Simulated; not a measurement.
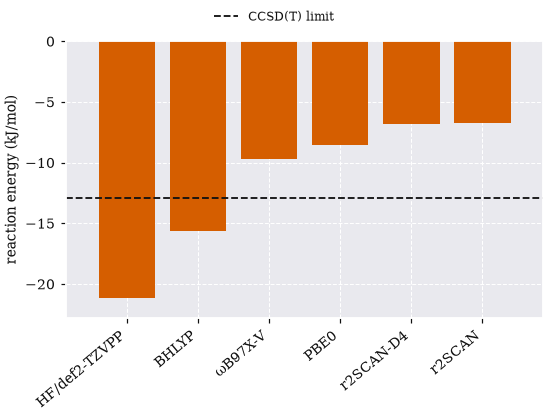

Electronic reaction energy of SiH₃TeOF (O[SiH](F)[TeH]) + CH₆Ge ([CH3][GeH3]) → CH₆GeTe ([CH3][GeH2][TeH]) + SiH₃OF (O[SiH2]F) (SMILES in brackets) at several levels (functionals in def2-TZVPP unless a basis is named), isolated molecules at PBE0-D4 triple-zeta geometries, minima by their frequencies, no zero-point or thermal terms. The line is frozen-core CCSD(T) at the basis limit (MP2 extrapolated from triple and quadruple zeta, plus CCSD(T) less MP2 in a smaller set). No dispersion term is added to BHLYP, PBE0 and r2SCAN. Core potentials past Kr.

> What range do the values span, the line included?

From −21.1 kJ/mol (HF/def2-TZVPP) to −6.8 kJ/mol (r2SCAN).

> Give the values.

```csv
level,kJ/mol,less CCSD(T) limit
HF/def2-TZVPP,−21.1,−8.2
BHLYP,−15.6,−2.7
ωB97X-V,−9.7,3.2
PBE0,−8.6,4.4
r2SCAN-D4,−6.8,6.1
r2SCAN,−6.8,6.2
CCSD(T) limit,−12.9,0.0
```

Note: no scalar relativity up to krypton; outer-core shells are correlated without core-valence functions, which makes the correlated values less sure; spin-orbit coupling is left out, and with Te it can shift these values.
